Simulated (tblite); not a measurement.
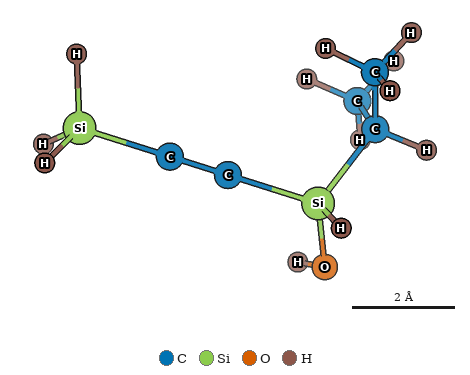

Fig. 1: The starting structure (ball-and-stick view, seen at a tilt). Bond lengths as drawn: C–C 1.21 to 1.55 Å, C–H 1.08 to 1.11 Å, C–Si 1.87 to 1.92 Å, H–O 0.97 Å, H–Si 1.46 to 1.48 Å and O–Si 1.68 Å.

Geometry relaxation of C$_{5}$H$_{12}$OSi$_{2}$

C$_{5}$H$_{12}$OSi$_{2}$, computed with GFN2-xTB geometry optimisation, gas phase (tblite 0.8.0).

It belongs to a series of runs on one base structure; here: constitutional isomer.

### The input
```
{"job": {"kind": "relax", "xc": "GFN2-xTB", "basis": "xTB"}, "charge": 0, "multiplicity": 1}
C     -1.912900     1.289400    -0.607800
C     -1.845000    -0.116100    -0.024900
C     -1.617800    -0.044300     1.505100
Si    -0.539400    -1.220100    -0.908500
O     -0.586500    -2.786600    -0.303900
C      1.176700    -0.501800    -0.683500
C      2.282600    -0.036500    -0.538000
Si     4.001100     0.684000    -0.312400
H     -2.124700     1.259100    -1.681300
H     -0.990800     1.844600    -0.457600
H     -2.728800     1.862200    -0.132600
H     -2.809900    -0.613900    -0.189100
H     -2.434900     0.537600     1.984100
H     -0.671600     0.442400     1.748700
H     -1.628600    -1.028600     1.959300
H     -0.882000    -1.272700    -2.328200
H     -0.103000    -2.924400     0.521700
H      4.687000     0.017300     0.821300
H      3.911900     2.138800    -0.030700
H      4.811500     0.480300    -1.537900
```

The first line tells a small driver script what to run in tblite; the rest is the geometry in Å.

Run as:
```bash
OMP_NUM_THREADS=1 python <driver script> task.json out
```

### The program's output
```
step      E/eV     max force
  0    -661.78951    1.139
  1    -661.82581    1.543
  2    -661.84216    0.897
  3    -661.86010    0.477
  4    -661.87228    0.264
  5    -661.88236    0.319
  6    -661.88664    0.170
  7    -661.89003    0.123
  8    -661.89313    0.188
  9    -661.89597    0.168
 10    -661.89787    0.099
 11    -661.89924    0.072
 12    -661.90040    0.105
 13    -661.90141    0.115
 14    -661.90223    0.079
 15    -661.90294    0.073
 16    -661.90369    0.115
 17    -661.90451    0.109
 18    -661.90524    0.071
 19    -661.90577    0.052
 20    -661.90615    0.049
 21    -661.90648    0.052
 22    -661.90685    0.068
 23    -661.90729    0.063
 24    -661.90780    0.064
 25    -661.90833    0.067
 26    -661.90883    0.048
 27    -661.90925    0.059
 28    -661.90966    0.050
 29    -661.91004    0.048
 30    -661.91043    0.046
 31    -661.91081    0.053
 32    -661.91118    0.046
 33    -661.91148    0.042
 34    -661.91171    0.029
 35    -661.91188    0.029
 36    -661.91201    0.026
 37    -661.91212    0.029
 38    -661.91224    0.030
 39    -661.91240    0.032
 40    -661.91264    0.044
 41    -661.91296    0.039
 42    -661.91327    0.035
 43    -661.91354    0.031
 44    -661.91378    0.034
 45    -661.91403    0.041
 46    -661.91428    0.031
 47    -661.91447    0.029
 48    -661.91463    0.033
 49    -661.91481    0.038
 50    -661.91505    0.039
 51    -661.91533    0.037
 52    -661.91557    0.037
 53    -661.91585    0.044
 54    -661.91623    0.059
 55    -661.91668    0.057
 56    -661.91703    0.057
 57    -661.91724    0.030
 58    -661.91743    0.055
 59    -661.91764    0.049
 60    -661.91794    0.049
 61    -661.91805    0.046
 62    -661.91815    0.030
 63    -661.91825    0.035
 64    -661.91839    0.029
 65    -661.91850    0.030
 66    -661.91857    0.028
 67    -661.91864    0.022
 68    -661.91875    0.031
 69    -661.91887    0.031
 70    -661.91899    0.034
 71    -661.91908    0.029
 72    -661.91918    0.022
 73    -661.91930    0.027
 74    -661.91942    0.025
 75    -661.91952    0.021
 76    -661.91959    0.023
 77    -661.91968    0.024
 78    -661.91980    0.032
 79    -661.91996    0.033
 80    -661.92011    0.026
 81    -661.92026    0.024
 82    -661.92042    0.028
 83    -661.92057    0.027
 84    -661.92069    0.020
 85    -661.92077    0.019
 86    -661.92082    0.016
 87    -661.92085    0.013
 88    -661.92088    0.012
 89    -661.92090    0.009
```

### Trajectory as extended XYZ (Å, eV, eV/Å), 5 of the 90 frames kept, from step=0 to step=89
```
20
Properties=species:S:1:pos:R:3:forces:R:3 step=0 energy=-661.78951
C    -1.9129    1.2894   -0.6078   -0.5660   0.2320  -0.0590
C    -1.8450   -0.1161   -0.0249    0.3820  -0.2140   0.5400
C    -1.6178   -0.0443    1.5051   -0.5550   0.4520  -0.1310
Si   -0.5394   -1.2201   -0.9085    0.0910  -0.4790   0.3970
O    -0.5865   -2.7866   -0.3039    0.4040   1.0640   0.0440
C     1.1767   -0.5018   -0.6835   -0.5150  -0.2290  -0.0340
C     2.2826   -0.0365   -0.5380    0.7930   0.3420   0.1190
Si    4.0011    0.6840   -0.3124   -0.0660  -0.0180  -0.0350
H    -2.1247    1.2591   -1.6813    0.0970  -0.0270   0.1810
H    -0.9908    1.8446   -0.4576    0.0730  -0.1210   0.0290
H    -2.7288    1.8622   -0.1326    0.3060  -0.2060  -0.1410
H    -2.8099   -0.6139   -0.1891   -0.0140   0.1640   0.0550
H    -2.4349    0.5376    1.9841    0.4730  -0.2540  -0.2930
H    -0.6716    0.4424    1.7487   -0.1010  -0.0500  -0.1230
H    -1.6286   -1.0286    1.9593    0.0400  -0.1480  -0.0480
H    -0.8820   -1.2727   -2.3282    0.0690  -0.2170   0.0300
H    -0.1030   -2.9244    0.5217   -0.3270  -0.0420  -0.4820
H     4.6870    0.0173    0.8213   -0.2320   0.0760  -0.1980
H     3.9119    2.1388   -0.0307   -0.0890  -0.3230  -0.0620
H     4.8115    0.4803   -1.5379   -0.2640  -0.0020   0.2090
20
Properties=species:S:1:pos:R:3:forces:R:3 step=22 energy=-661.90685
C    -1.9082    1.2900   -0.5998   -0.0110   0.0120  -0.0100
C    -1.8343   -0.1157   -0.0090    0.0050  -0.0140  -0.0170
C    -1.6110   -0.0360    1.5012   -0.0060   0.0050   0.0060
Si   -0.5241   -1.1894   -0.8992    0.0580  -0.0320  -0.0170
O    -0.5012   -2.7309   -0.3627   -0.0220  -0.0020   0.0070
C     1.1537   -0.4280   -0.6619    0.0360   0.0130   0.0000
C     2.2744    0.0090   -0.5193   -0.0050   0.0100   0.0060
Si    3.9834    0.6849   -0.3097   -0.0160   0.0060   0.0030
H    -2.1053    1.2527   -1.6690    0.0050  -0.0190  -0.0040
H    -0.9702    1.8207   -0.4488    0.0110  -0.0180   0.0140
H    -2.7057    1.8643   -0.1285    0.0150   0.0040   0.0100
H    -2.8083   -0.5921   -0.1711   -0.0330   0.0080   0.0110
H    -2.4013    0.5465    1.9741   -0.0030   0.0230   0.0010
H    -0.6590    0.4401    1.7274    0.0290   0.0090  -0.0180
H    -1.6148   -1.0264    1.9517    0.0060  -0.0400  -0.0010
H    -0.8220   -1.3851   -2.3138   -0.0250   0.0090   0.0010
H    -0.1782   -2.9620    0.5036   -0.0250   0.0120   0.0020
H     4.6232   -0.0044    0.8159   -0.0170   0.0030  -0.0010
H     3.8658    2.1194   -0.0333    0.0140   0.0130   0.0050
H     4.7382    0.4530   -1.5441   -0.0170   0.0000   0.0000
20
Properties=species:S:1:pos:R:3:forces:R:3 step=44 energy=-661.91378
C    -1.8721    1.2781   -0.6069   -0.0030   0.0050   0.0030
C    -1.8201   -0.1270   -0.0136   -0.0130   0.0110   0.0100
C    -1.5654   -0.0523    1.4927   -0.0010   0.0090  -0.0040
Si   -0.5289   -1.2119   -0.9180   -0.0220   0.0060   0.0210
O    -0.5246   -2.7471   -0.3682   -0.0020  -0.0240  -0.0240
C     1.1340   -0.4228   -0.6722    0.0330  -0.0040  -0.0040
C     2.2325    0.0608   -0.5094    0.0150  -0.0080  -0.0010
Si    3.9448    0.7247   -0.2933    0.0120   0.0110   0.0050
H    -2.0841    1.2334   -1.6732    0.0020   0.0290   0.0110
H    -0.9187    1.7846   -0.4693    0.0080  -0.0090  -0.0120
H    -2.6466    1.8761   -0.1266    0.0020  -0.0130  -0.0050
H    -2.8075   -0.5822   -0.1566   -0.0050   0.0010   0.0010
H    -2.3246    0.5586    1.9817   -0.0050  -0.0140  -0.0110
H    -0.5938    0.3941    1.6985    0.0170  -0.0120  -0.0200
H    -1.5917   -1.0447    1.9410   -0.0010   0.0120   0.0140
H    -0.8348   -1.4117   -2.3294   -0.0050  -0.0030   0.0030
H    -0.3273   -2.9593    0.5393   -0.0010   0.0020   0.0150
H     4.5638    0.0196    0.8355   -0.0060   0.0080  -0.0230
H     3.8780    2.1622   -0.0118   -0.0240  -0.0080  -0.0040
H     4.6818    0.4775   -1.5367   -0.0020   0.0030   0.0270
20
Properties=species:S:1:pos:R:3:forces:R:3 step=67 energy=-661.91864
C    -1.8229    1.2792   -0.6083    0.0110  -0.0020   0.0030
C    -1.7993   -0.1283   -0.0200    0.0030  -0.0080   0.0030
C    -1.5071   -0.0589    1.4795    0.0080  -0.0030   0.0050
Si   -0.5456   -1.2501   -0.9323    0.0060  -0.0010  -0.0110
O    -0.5815   -2.7811   -0.3710   -0.0050   0.0030  -0.0180
C     1.1321   -0.4845   -0.6969   -0.0110  -0.0190  -0.0010
C     2.2229    0.0148   -0.5300    0.0070   0.0030   0.0020
Si    3.8953    0.7623   -0.2762   -0.0050   0.0080   0.0030
H    -2.0755    1.2526   -1.6656   -0.0040  -0.0040  -0.0080
H    -0.8480    1.7508   -0.5049    0.0170   0.0000   0.0030
H    -2.5576    1.8982   -0.0951   -0.0130   0.0180  -0.0030
H    -2.8021   -0.5548   -0.1416    0.0000  -0.0010  -0.0040
H    -2.2213    0.5960    1.9782   -0.0010  -0.0010   0.0120
H    -0.5064    0.3329    1.6558   -0.0040   0.0090   0.0040
H    -1.5762   -1.0439    1.9400   -0.0050   0.0110  -0.0010
H    -0.8596   -1.4519   -2.3411   -0.0030   0.0000  -0.0030
H    -0.4890   -2.9773    0.5568    0.0150  -0.0100   0.0110
H     4.5265    0.0943    0.8665   -0.0020  -0.0020  -0.0030
H     3.7230    2.1911    0.0034   -0.0060   0.0070   0.0020
H     4.6872    0.5694   -1.4936   -0.0090  -0.0070   0.0020
20
Properties=species:S:1:pos:R:3:forces:R:3 step=89 energy=-661.92090
C    -1.7698    1.2810   -0.6144   -0.0010  -0.0050   0.0000
C    -1.7820   -0.1227   -0.0152   -0.0050  -0.0020   0.0030
C    -1.4756   -0.0489    1.4811    0.0000   0.0000   0.0040
Si   -0.5688   -1.2808   -0.9385   -0.0050   0.0020   0.0020
O    -0.6317   -2.8158   -0.3918    0.0000   0.0010  -0.0040
C     1.1174   -0.5376   -0.7014   -0.0050  -0.0020  -0.0040
C     2.1931   -0.0110   -0.5213    0.0030  -0.0030  -0.0020
Si    3.8399    0.7866   -0.2591    0.0000   0.0010   0.0000
H    -2.0291    1.2527   -1.6705    0.0030  -0.0010   0.0000
H    -0.7805    1.7248   -0.5197   -0.0050  -0.0020   0.0010
H    -2.4854    1.9251   -0.1037    0.0070   0.0050  -0.0020
H    -2.7971   -0.5217   -0.1254   -0.0070  -0.0010  -0.0020
H    -2.1778    0.6157    1.9839   -0.0030   0.0060   0.0030
H    -0.4697    0.3338    1.6464    0.0050   0.0010  -0.0010
H    -1.5518   -1.0300    1.9478    0.0000  -0.0050  -0.0020
H    -0.9034   -1.4651   -2.3452    0.0040  -0.0030   0.0030
H    -0.4755   -3.0349    0.5226    0.0030   0.0050  -0.0010
H     4.4866    0.1406    0.8874    0.0000   0.0010   0.0010
H     3.6179    2.2099    0.0151    0.0040   0.0000   0.0000
H     4.6381    0.6089   -1.4744    0.0030   0.0030   0.0010
```

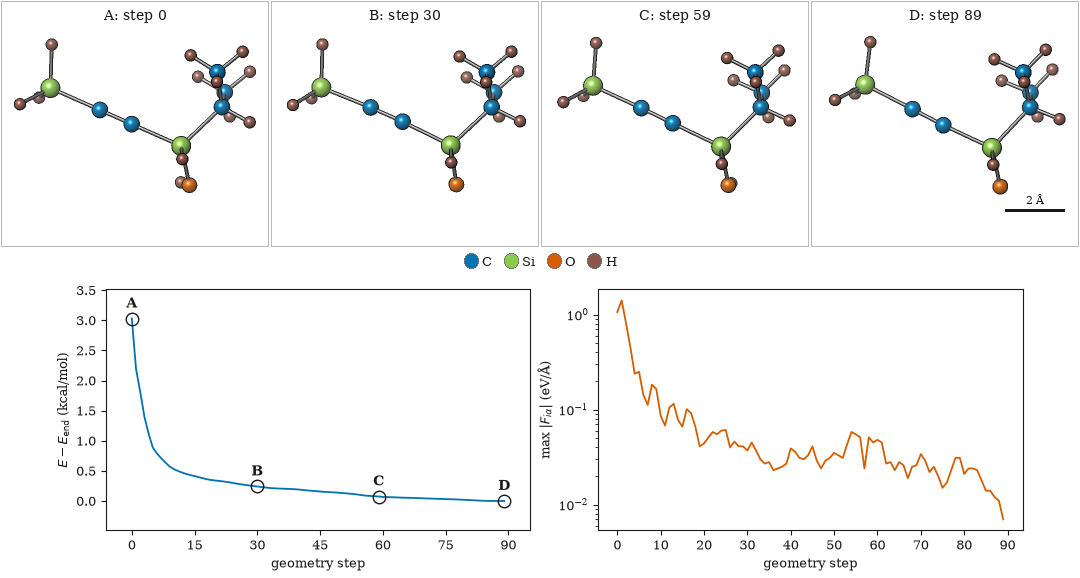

Fig. 2: Frames of the relaxation (ball-and-stick view, seen at a tilt) above the curves, on which the letters mark them (steps are counted from 0).

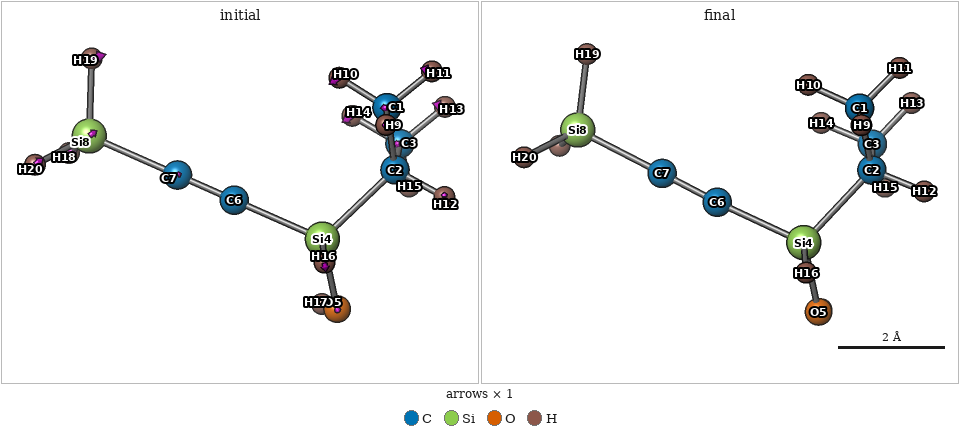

Fig. 3: Before (left) and after (right) the relaxation, at one scale (ball-and-stick view, seen at a tilt). The pink arrows give the displacements, at true length. The atom that moves furthest after the best rigid fit is H17 (0.39 Å). By element the largest moves are H 0.39 Å, Si 0.20 Å, C 0.14 Å, O 0.10 Å. Among the contacts that change: Si4–O5 1.680 → 1.631 Å, C7–Si8 1.877 → 1.848 Å, C3–H13 1.112 → 1.090 Å, C2–C3 1.548 → 1.529 Å. Among the angles that change: Si4–O5–H17 115.2° → 122.1°, O5–Si4–H16 108.0° → 101.3°, C2–Si4–H16 107.9° → 113.4°. After 89 geometry steps the energy has fallen by 3.03 kcal/mol. The largest force component goes from 1.1 to 0.007 eV/Å. (Atoms are counted from 1 in the order of the input.)

### Key numbers

- outcome: converged
- total energy: −661.9209 eV
- hardware: 1 CPU thread, shared host
- wall time: 0.97 s
- peak memory: 0.18 GiB

Hardware: one thread of Intel Xeon at 2.7 GHz. The machine was shared with other jobs.
